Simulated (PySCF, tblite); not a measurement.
# CH₂O: protonation, NMR shifts, part 2 of 2

tblite 0.8.0 and PySCF 2.14.0. Atoms count from 0. The steps go on from the part before.

## 15. NMR shifts: GIAO PBE0/pcSseg-1

The job: settings as JSON, then the geometry in Å.

```
{"job": {"kind": "nmr", "xc": "PBE0", "basis": "pcSseg-1", "pop": false}, "charge": 0, "multiplicity": 1}
C      0.007208     0.002268    -0.011334
O      1.184402    -0.209219    -0.026818
H     -0.751834    -0.821009     0.007494
H     -0.418274     1.038252    -0.014582
```

Level: GIAO PBE0/pcSseg-1 NMR shielding, non-relativistic, gas phase.

What it wrote:

```text
coarse grid: 3416 points
cycle   1  E = -114.2390059343  dE =  2.110e-01  |g| = 7.041e-01  |ddm| = 1.611e+00
cycle   2  E = -113.8765696618  dE =  3.624e-01  |g| = 1.528e+00  |ddm| = 1.491e+00
cycle   3  E = -114.3379954611  dE = -4.614e-01  |g| = 3.466e-02  |ddm| = 1.112e+00
cycle   4  E = -114.3381855642  dE = -1.901e-04  |g| = 2.317e-02  |ddm| = 4.498e-02
cycle   5  E = -114.3383035400  dE = -1.180e-04  |g| = 5.501e-03  |ddm| = 1.517e-02
cycle   6  E = -114.3383092298  dE = -5.690e-06  |g| = 1.285e-03  |ddm| = 4.413e-03
final grid: 33160 points
cycle   7  E = -114.3604342488  dE =  1.010e-05  |g| = 1.111e-02  |ddm| = 9.752e-03
cycle   8  E = -114.3603639726  dE =  7.028e-05  |g| = 2.247e-02  |ddm| = 1.591e-02
cycle   9  E = -114.3604564374  dE = -9.246e-05  |g| = 4.847e-04  |ddm| = 1.138e-02
cycle  10  E = -114.3604564895  dE = -5.213e-08  |g| = 8.251e-05  |ddm| = 4.111e-04
cycle  11  E = -114.3604564911  dE = -1.557e-09  |g| = 9.999e-06  |ddm| = 5.494e-05
cycle  12  E = -114.3604564911  dE = -2.422e-11  |g| = 4.493e-07  |ddm| = 1.165e-05
converged SCF energy = -114.3604564911

GIAO shielding tensors (ppm)
atom      isotropic    diamagn.    paramagn.     s11        s22        s33       span
  0 C      -12.568     250.118    -262.686   -103.835    -31.558     97.691    201.526
  1 O     -464.369     397.609    -861.978  -1261.207   -530.116    398.215   1659.421
  2 H       21.444      28.149      -6.705     20.968     21.407     21.957      0.990
  3 H       21.444      28.140      -6.696     20.965     21.408     21.958      0.993
```

It took 1.3 s on 1 thread of Arm Neoverse N1, shared host; peak memory 0.35 GiB.

Shifts follow as δ = σ(reference) − σ, with reference shieldings (ppm) from runs at the same level and on the same kind of geometry: ¹H TMS 31.27, ¹³C TMS 184.4, ¹⁷O H2O 334.6. The references are single molecules in the gas phase, so shifts against H2O, NH3, PH3, H3PO4 or CFCl3 are not on the usual liquid scales and can be off by tens of ppm. Atoms listed in one row are averaged.

| atoms | environment | σ (ppm) | δ (ppm) | δ scaled to CDCl3 |
| --- | --- | --- | --- | --- |
| C0 | aldehyde carbonyl carbon | -12.6 | 197.0 | 190.8 |
| H2, H3 | hydrogen on an aldehyde carbonyl carbon | 21.44 | 9.82 | 9.53 |
| O1 | aldehyde oxygen | -464.4 | 798.9 | – |

The scaled column applies a straight-line fit of computed shieldings to shifts measured in CDCl3 (root-mean-square error 0.21 ppm for H, 2.0 ppm for C).

## 16. NMR shifts (CH3O+): GIAO PBE0/pcSseg-1

The job: settings as JSON, then the geometry in Å.

```
{"job": {"kind": "nmr", "xc": "PBE0", "basis": "pcSseg-1", "pop": false}, "charge": 1, "multiplicity": 1}
C     -0.295037    -0.098827    -0.015712
O      0.914046    -0.020012    -0.277985
H     -0.557518    -0.665368     0.892192
H     -1.064202     0.370769    -0.653243
H      1.155045     0.484914    -1.088163
```

Method: GIAO PBE0/pcSseg-1 NMR shielding, non-relativistic, gas phase.

What it wrote:

```text
coarse grid: 4032 points
cycle   1  E = -114.5750175619  dE =  5.478e-01  |g| = 4.621e-01  |ddm| = 1.719e+00
cycle   2  E = -114.4975140535  dE =  7.750e-02  |g| = 8.110e-01  |ddm| = 5.789e-01
cycle   3  E = -114.6194923866  dE = -1.220e-01  |g| = 7.959e-02  |ddm| = 3.756e-01
cycle   4  E = -114.6206091462  dE = -1.117e-03  |g| = 1.821e-02  |ddm| = 4.507e-02
cycle   5  E = -114.6206733151  dE = -6.417e-05  |g| = 3.916e-03  |ddm| = 1.345e-02
cycle   6  E = -114.6206767003  dE = -3.385e-06  |g| = 4.203e-04  |ddm| = 2.616e-03
final grid: 38536 points
cycle   7  E = -114.6413284748  dE = -3.195e-06  |g| = 7.627e-03  |ddm| = 8.748e-03
cycle   8  E = -114.6413060288  dE =  2.245e-05  |g| = 1.348e-02  |ddm| = 8.971e-03
cycle   9  E = -114.6413390280  dE = -3.300e-05  |g| = 5.701e-04  |ddm| = 5.837e-03
cycle  10  E = -114.6413390934  dE = -6.540e-08  |g| = 8.905e-05  |ddm| = 3.533e-04
cycle  11  E = -114.6413390951  dE = -1.642e-09  |g| = 8.826e-06  |ddm| = 5.179e-05
cycle  12  E = -114.6413390951  dE = -1.705e-11  |g| = 1.378e-06  |ddm| = 6.174e-06
converged SCF energy = -114.6413390951

GIAO shielding tensors (ppm)
atom      isotropic    diamagn.    paramagn.     s11        s22        s33       span
  0 C      -58.325     252.318    -310.643   -190.928   -103.419    119.373    310.301
  1 O      -85.941     386.661    -472.602   -433.123   -144.481    319.780    752.904
  2 H       21.196      25.372      -4.176     18.147     21.147     24.294      6.147
  3 H       21.506      26.142      -4.636     18.985     21.305     24.228      5.243
  4 H       17.741      26.445      -8.704     16.552     17.314     19.358      2.807
```

Run time: 1.5 s. Hardware: 1 thread of Arm Neoverse N1, shared host; peak memory 0.35 GiB.

Shifts follow as δ = σ(reference) − σ, with reference shieldings (ppm) from runs at the same level and on the same kind of geometry: ¹H TMS 31.27, ¹³C TMS 184.4, ¹⁷O H2O 334.6. The references are single molecules in the gas phase, so shifts against H2O, NH3, PH3, H3PO4 or CFCl3 are not on the usual liquid scales and can be off by tens of ppm.

| atoms | environment | σ (ppm) | δ (ppm) |
| --- | --- | --- | --- |
| C0 | aldehyde carbonyl carbon | -58.3 | 242.7 |
| H4 | hydrogen on an oxygen bonded to C | 17.74 | 13.53 |
| H2 | hydrogen on an aldehyde carbonyl carbon | 21.20 | 10.07 |
| H3 | hydrogen on an aldehyde carbonyl carbon | 21.51 | 9.76 |
| O1 | oxygen bonded to C, H | -85.9 | 420.5 |

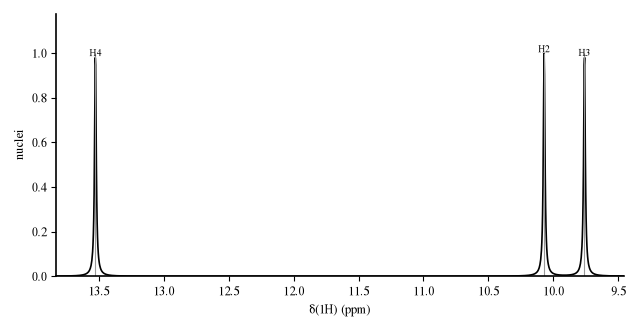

¹H lines at the computed shifts, without couplings. Lines are broadened to a width of 0.02 ppm (Lorentzian).

## 17. Spectra of the species

The job: settings as JSON, then the geometry in Å.

```
{"job": {"kind": "pa", "geom": {"xc": "PBE0", "basis": "def2-SVP", "d3": "d3bj", "grid": 1}, "hess": 1, "level": {"xc": "PBE0", "basis": "def2-TZVP", "d3": "d3bj", "solvents": ["ethanol", "toluene"]}, "spectra": true}, "charge": 0, "multiplicity": 1}
C      0.007208     0.002268    -0.011334
O      1.184402    -0.209219    -0.026818
H     -0.751834    -0.821009     0.007494
H     -0.418274     1.038252    -0.014582
```

What it wrote:

```text
nmr C=O +0: GIAO PBE0/pcSseg-1 NMR shielding, non-relativistic, gas phase
nmr C=[OH+] +1: GIAO PBE0/pcSseg-1 NMR shielding, non-relativistic, gas phase
```

This step only lists the spectra that were run on the species above.

## 18. What came out

The summary covers parts 1 to 2.

| quantity | value |
| --- | --- |
| strongest single infrared mode (GFN2-xTB) | 1806 cm⁻¹, 151 km/mol |
| zero-point energy (GFN2-xTB) | 16.0 kcal/mol |
| point group | C2v |
| rotational constants (main isotopes) | 281.04, 39.13, 34.35 GHz |
| proton affinity (−ΔH), O1 (PBE0-D3(BJ)/def2-TZVP) | 714.9 kJ/mol |
| ¹³C shifts against TMS (PBE0/pcSseg-1) | 197.0 ppm |
| ¹H shifts against TMS (PBE0/pcSseg-1, means over atoms taken as alike) | 9.82 ppm |
| ¹⁷O shifts against H2O (PBE0/pcSseg-1) | 798.9 ppm |

**Reading.** All 6 modes are real, so the xTB geometry is a minimum. The strongest single mode, at 1806 cm⁻¹, moves mainly C0 and O1. GFN2-xTB is a fitted tight-binding method: band positions and strengths are rough. Its intensities can rank the bands wrongly. Over 2 steps the energy fell by 0.011 eV; of the close pairs, C0–H3 changed most, 1.103 to 1.120 Å (PBE0/def2-SVP). The proton affinity (−ΔH) at O1 is 714.9 kJ/mol at PBE0-D3(BJ)/def2-TZVP; zero-point and thermal terms move it by -30.6 kJ/mol from the electronic value. At PBE0/pcSseg-1: Shielding is most anisotropic at O1 (span 1659 ppm, paramagnetic term -862 ppm).
